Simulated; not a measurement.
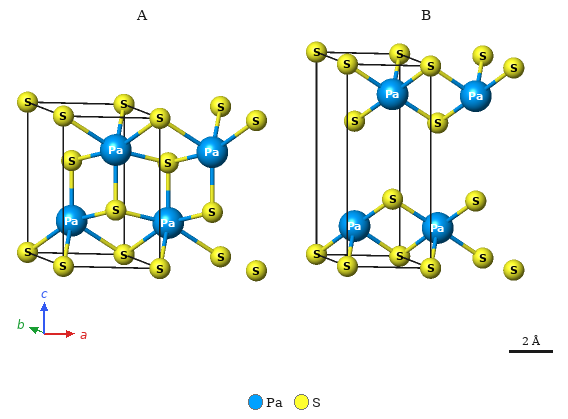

Two geometries of solid Pa2S3 (built on the La2O3 type) (coarse preliminary run), drawn at one scale. One is the start of a relaxation, the other its converged end. The picture is a ball-and-stick view of the cell of the calculation, repeated 2 × 1 × 1 with one cell outlined, seen slightly off an axis.

Computed with DFT PBE, scalar-relativistic, plane waves, PAW. Set-up: plane-wave cutoff 420 eV; k-point mesh 6 × 6 × 4; occupations gaussian; smearing width 0.05 eV; collinear spin; cell relaxed at fixed volume; force threshold 0.04 eV/Å; at most 40 steps.

Which geometry has the lower energy?

Answer. Structure B is the relaxed one. After 11 accepted moves (14 points after the start) the energy has fallen by 293 meV per atom. Largest force component: 0.74 eV/Å at the start, 0.02 eV/Å at the end. The pressure goes from −6.07 to 0.44 GPa. The line search rejected the trial step at point 9 of the run. At 2 points the geometry stayed and the basis and grid were re-selected for the new cell (energy shift of 16.3 meV per atom at most each time). The largest moves relative to the cell, 0.80 Å, are those of Pa atoms. Largest moves by element: Pa 0.80 Å, S 0.33 Å. The drawn cell changes at constant volume: a = b 4.547 → 3.919 Å (−13.8 %), c 7.085 → 9.536 Å (+34.6 %). Among the contacts that change: Pa–S 2.836 → 4.949 Å, Pa–S 3.154 → 2.743 Å, Pa–S 2.731 → 2.708 Å. Bonds break: Pa–S (2.84 → 4.95 Å). Bond angles that change, for instance: S–Pa–S 112.7° → 92.7°, Pa–S–Pa 112.7° → 92.7°, S–Pa–S 162.4° → 178.9°. The space group stays P-3m1 (No. 164). The program noted that the starting moments weren't kept. The run may lie on a higher electronic state than the lowest, so the end point isn't shown to be the ground-state structure.

A run of the PBE fixed-volume relaxation behind this (5 atoms in its input) took 3.3 min of wall time on 4 threads (processor not recorded). The program was a development build.
